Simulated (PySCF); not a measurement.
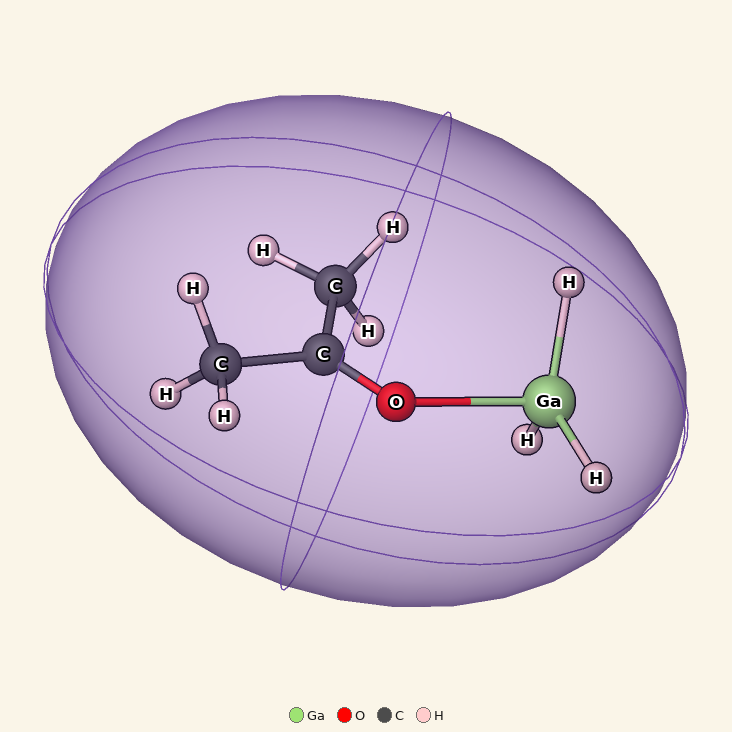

The ellipsoid shows the static dipole polarisability: its half-axes are proportional to the principal values. The geometry was computed by an optimisation with PBE0-D3(BJ)/def2-SVP. No frequency run is at hand to confirm it as a minimum. Method: PBE0/def2-SVPD (PySCF 2.14.0).

### How large and how anisotropic is the polarisability?

Principal values 65.7, 74.0, 90.8 bohr³; mean 76.9 bohr³ (11.39 Å³); anisotropy 22.2 bohr³, so the longest axis is 1.38 times the shortest.

The TDDFT PBE0/def2-SVPD run behind this (14 atoms in its input) took 2.1 min of wall time on one thread of Intel Xeon at 2.5 GHz, with a peak memory of 0.88 GiB. The host was shared, so the time is rough.
